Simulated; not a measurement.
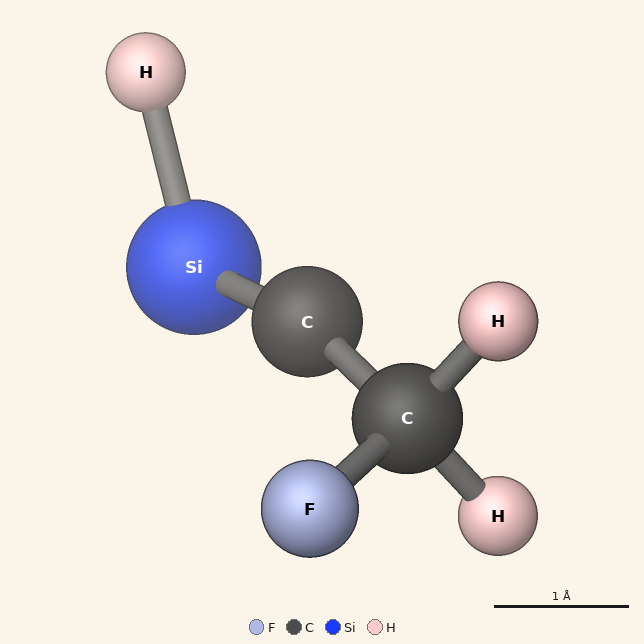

Atoms fade into the background with distance from the viewer. The geometry was computed by an optimisation with PBE-D4/def2-SVP. No frequency run is at hand to confirm it as a minimum. Masses are those of the most abundant isotopes; constants are for the rigid equilibrium geometry.

> What kind of rotor is it, and what are its rotational constants in cm⁻¹?

An asymmetric top (C1): A = 1.00, B = 0.0819, C = 0.0784 cm⁻¹. Ray's parameter κ is −0.99, close to the prolate limit.

Timing: the calculation behind this (7 atoms in its input) took 9 s of wall time on 2 threads of AMD EPYC 7R13. The host was shared, and the program was a development build.
